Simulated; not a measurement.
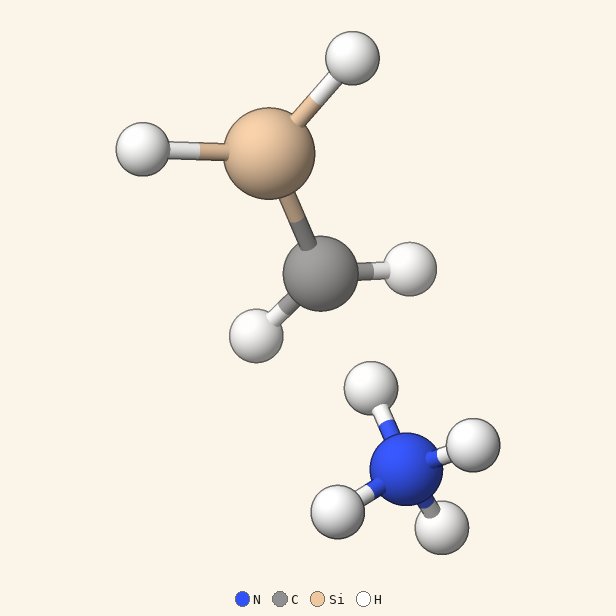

State: charge +1, singlet. The computed structure is the end point of a PBE0-D4/def2-TZVP optimisation. No frequency run is at hand to confirm it as a minimum. Level of theory: RKS PBE0-D4/def2-TZVPP.

What does the calculation give?

The species is CH₈NSi⁺.
- HOMO energy (Kohn–Sham orbital): −11.40 eV
- LUMO energy (Kohn–Sham orbital): −5.86 eV
- HOMO–LUMO gap: 5.54 eV
- dispersion correction: −11.0 kJ/mol

The PBE0-D4/def2-TZVPP run behind this (11 atoms in its input) took 2.8 s (wall time) on 2 threads of Arm Neoverse V2. The host was shared with other jobs. The program was a development build.
